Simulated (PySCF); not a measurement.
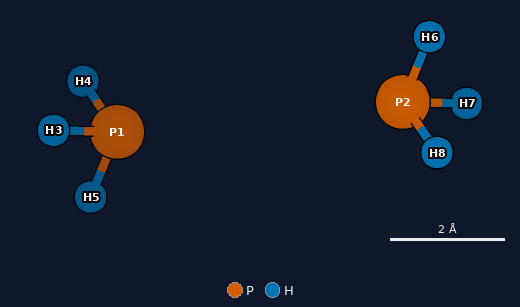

**Figure 1.** The structure as given in the input (ball-and-stick view, seen at a tilt; atoms are numbered from 1 in the order of the input). Bond lengths as drawn: H–P 1.42 Å.

# P2H6: single-point calculation

P2H6, computed with RKS-based PBE0, P def2-TZVP, H def2-TZVP; non-relativistic Hamiltonian; density fitting (PySCF 2.14.0).

### The input
```python
from pyscf import gto, scf, dft
mol = gto.M(atom='''
P      0.000000     0.000000     2.673784
P     -0.000000    -0.000000    -2.673784
H      1.189354     0.000005     3.449885
H     -0.594682     1.030009     3.449885
H     -0.594673    -1.030014     3.449885
H      0.594673     1.030014    -3.449885
H     -1.189354    -0.000005    -3.449885
H      0.594682    -1.030009    -3.449885''',
    basis={'P': 'def2-TZVP', 'H': 'def2-TZVP'},
    charge=0, spin=0)
mf = dft.RKS(mol, xc='PBE0')
mf.grids.atom_grid = (50, 194)
aux = {'P': 'def2-universal-JKFIT', 'H': 'def2-universal-JKFIT'}
mf = mf.density_fit(auxbasis=aux)
mf.conv_tol = 1e-08
mf.diis_space = 10
mf.max_cycle = 60
mf.init_guess = 'minao'
mf.verbose = 4
mf.kernel()
```

The script is an equivalent of the set-up of the self-consistent field. The run itself was carried out by a driver, which started from the orbitals of the step before it where there was one and computed the further properties.

Command:
```bash
OMP_NUM_THREADS=2 python axn.py task.json out
```

### The program's output
```
init E= -685.658530482105
  HOMO = -0.298220493397246  LUMO = -0.0117577319688571  gap/eV = 7.79505
cycle= 1 E= -686.02616756207  delta_E= -0.368  |g|= 0.141  |ddm|= 1.65
  HOMO = -0.265762049992975  LUMO = 0.0387723652662044  gap/eV = 8.28680
cycle= 2 E= -686.029370675296  delta_E= -0.0032  |g|= 0.0824  |ddm|= 0.263
  HOMO = -0.285737967315109  LUMO = 0.0273939712756896  gap/eV = 8.52075
cycle= 3 E= -686.031648916374  delta_E= -0.00228  |g|= 0.0277  |ddm|= 0.126
  HOMO = -0.282567033435759  LUMO = 0.0292736257272532  gap/eV = 8.48562
cycle= 4 E= -686.031797535863  delta_E= -0.000149  |g|= 0.0023  |ddm|= 0.0232
  HOMO = -0.282808975387636  LUMO = 0.029220450087518  gap/eV = 8.49075
cycle= 5 E= -686.031798825021  delta_E= -1.29e-06  |g|= 0.000451  |ddm|= 0.00256
  HOMO = -0.282807601950761  LUMO = 0.0292092068469938  gap/eV = 8.49041
cycle= 6 E= -686.031798885086  delta_E= -6.01e-08  |g|= 7.08e-05  |ddm|= 0.000433
  HOMO = -0.282806990726078  LUMO = 0.0292096693737838  gap/eV = 8.49041
cycle= 7 E= -686.031798886816  delta_E= -1.73e-09  |g|= 2.96e-06  |ddm|= 6.7e-05
  HOMO = -0.282807363499131  LUMO = 0.0292097187148443  gap/eV = 8.49042
Extra cycle  E= -686.03179888682  delta_E= -3.98e-12  |g|= 9.21e-07  |ddm|= 5.55e-06
converged SCF energy = -686.03179888682
```

### Key numbers

- outcome: converged
- SCF energy: −686.031799 hartree
- hardware: 2 threads of Arm Neoverse V2, 24 GiB of memory available, shared host
- wall time: 7.2 s (CPU time 13 s)
- peak memory: 0.52 GiB
